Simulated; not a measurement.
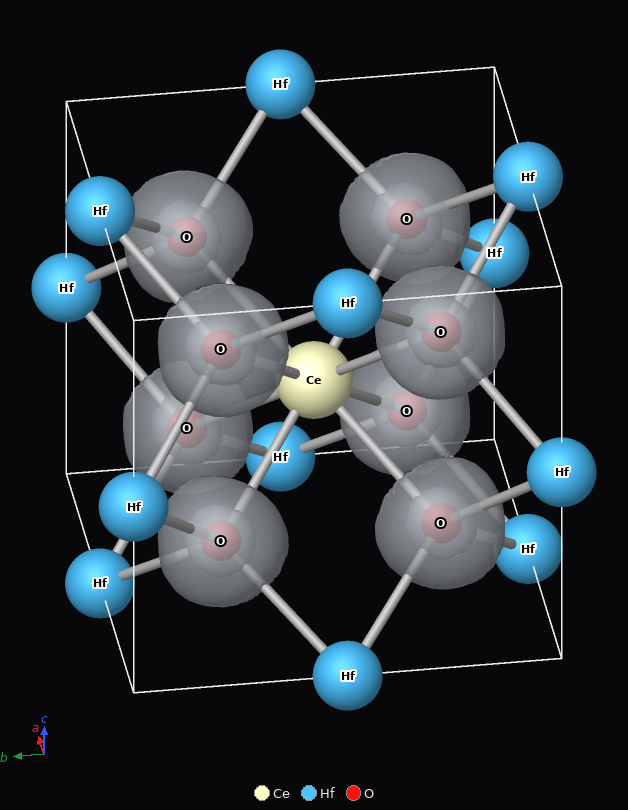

Figure 1: CeHf3O8. Isosurface of the ELF at 0.75 (grey), seen at an oblique angle. Core shells and regions of very low density are left out. Sticks mark near contacts.

Space group Pm-3m; a structure generated by program, which may or may not match a known phase; computed without spin polarisation; no Hubbard U on the f states and no spin–orbit coupling.

Level of theory: DFT PBE, scalar-relativistic, plane waves, PAW.

In a PAW calculation such maps are meaningful between the atoms, not at the nuclei.

Question: What do the ELF domains correspond to?

Answer: The ELF exceeds this value in eight regions wrapped around O (the valence shell of each), counted in one cell of 12 atoms. Regions shared between cells count once.

Values along some short contacts:
Hf–O (2.23 Å): the ELF peaks at about 0.85 in the valence shell of O, 0.6 Å from its nucleus, and drops to about 0.15 between the two atoms; no shared electron pair shows on this line. Ce–O (2.31 Å): the ELF peaks at about 0.80 in the valence shell of O, 0.6 Å from its nucleus, and drops to about 0.25 between the two atoms: no localised pair shows between them.

Timing: the PBE cell relaxation behind this (12 atoms in its input) took 77 s of wall time on one thread of Intel Xeon at 2.7 GHz, with a peak memory of 0.57 GiB. Launch command: `dft run input.yaml --threads 1 --pin off --max-ram 2560MiB --backend cpu --events-out ev --progress --plain --runs-dir out`. The host was shared with other jobs. The program was a development build.
